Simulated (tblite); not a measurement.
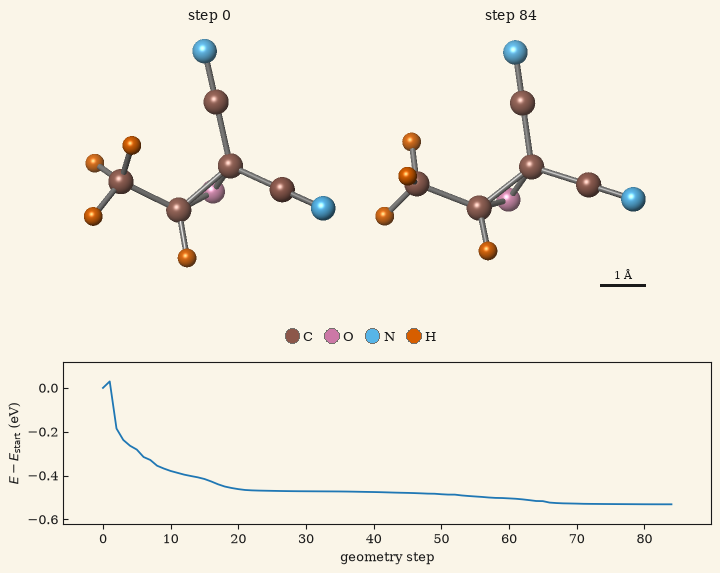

First and last geometry of a relaxation of C5H4N2O, with the history of the run. Style: ball-and-stick. Shown face on.

Method: GFN2-xTB geometry optimisation, gas phase (tblite 0.8.0). 

**Read the history and describe the run.**

It converged. Over 84 geometry steps the energy falls by 0.531 eV. The largest move after the best rigid fit is that of an H atom, 0.95 Å. Largest moves by element: H 0.95 Å, N 0.38 Å, C 0.26 Å, O 0.24 Å. Some distances before and after: C–O 1.353 → 1.408 Å, C–H 1.128 → 1.088 Å, C–C 1.469 → 1.439 Å, C–C 1.522 → 1.494 Å. Bond angles that change, for instance: C–C–C 111.2° → 121.0°, C–C–C 113.6° → 119.4°, C–C–C 118.8° → 113.4°. Among other motions, torsion angles change about C–C by about 60°.

Time and hardware: the GFN2-xTB geometry optimisation behind this (12 atoms in its input) took 0.94 s on one thread of Intel Xeon at 2.7 GHz, with a peak memory of 0.18 GiB. The host was shared with other jobs, which can slow a run.
